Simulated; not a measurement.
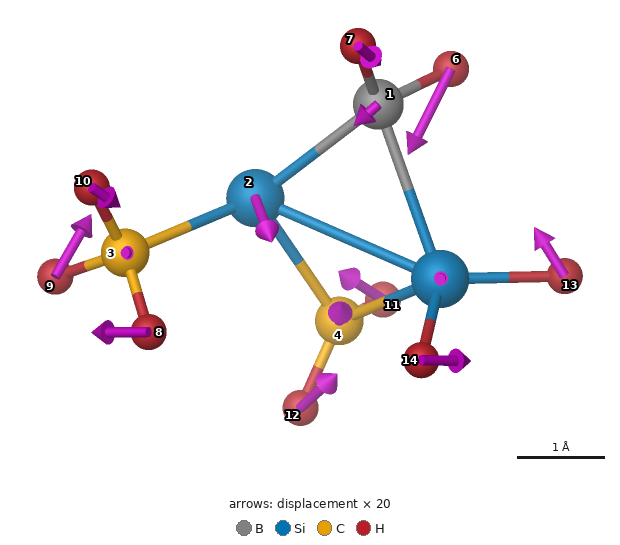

This is a relaxation of C$_{2}$H$_{9}$BSi$_{2}$. The starting structure is drawn; purple arrows show the displacements, 20 times their true length. The two geometries are superimposed by the best rigid fit.

Style: ball-and-stick. Shown at a tilt.

The start comes from PBE-D4/def2-SVP.

The calculation used RKS PBE0-D4/def2-TZVP.

Input
```yaml
crystal:
  periodic: [false, false, false]
  atoms:
    - {symbol: B, position_ang: [0.261461, 1.739264, -0.510099]}
    - {symbol: Si, position_ang: [-0.477232, 0.395415, 0.688549]}
    - {symbol: C, position_ang: [0.466971, -0.468730, 2.079164]}
    - {symbol: C, position_ang: [-1.196018, -0.854800, -0.534605]}
    - {symbol: Si, position_ang: [0.280098, -0.127623, -1.573620]}
    - {symbol: H, position_ang: [-0.530685, 2.269938, -1.281631]}
    - {symbol: H, position_ang: [1.221324, 2.390828, -0.141498]}
    - {symbol: H, position_ang: [1.062421, -1.308438, 1.659585]}
    - {symbol: H, position_ang: [-0.241988, -0.903853, 2.815517]}
    - {symbol: H, position_ang: [1.147890, 0.228452, 2.605905]}
    - {symbol: H, position_ang: [-2.150362, -0.549571, -1.006883]}
    - {symbol: H, position_ang: [-1.210313, -1.928440, -0.271141]}
    - {symbol: H, position_ang: [-0.105945, 0.148821, -2.996400]}
    - {symbol: H, position_ang: [1.459377, -1.060362, -1.503943]}
basis:
  gaussian: {orbitals: def2-TZVP}
hamiltonian: {xc: pbe0, dispersion: d4}
relax: {f_tol: 0.005, max_steps: 150}
```

Command:
```bash
dft run in.yaml --threads 4 --pin off --events-out ev --progress --plain --max-ram 10444MiB
```

### What did the optimiser do to the structure, and how much energy did it gain?

The energy falls by 0.061 eV in 7 geometry steps. Largest force component: 0.58 eV/Å at the start, 0.0044 eV/Å at the end. The atom that moves furthest after the best rigid fit is H6 (0.056 Å). Largest moves by element: H 0.056 Å, Si 0.042 Å, C 0.025 Å, B 0.019 Å. Among the contacts that change: Si2–Si5 2.442 → 2.414 Å, Si2–C4 1.891 → 1.864 Å, C4–Si5 1.946 → 1.922 Å, B1–Si2 1.946 → 1.923 Å. Bond angles that change, for instance: C3–Si2–Si5 115.4° → 117.5°.

The PBE0-D4/def2-TZVP relaxation behind this (14 atoms in its input) needed 39 s on 4 threads of Arm Neoverse V1. The host was shared, and the program was a development build.
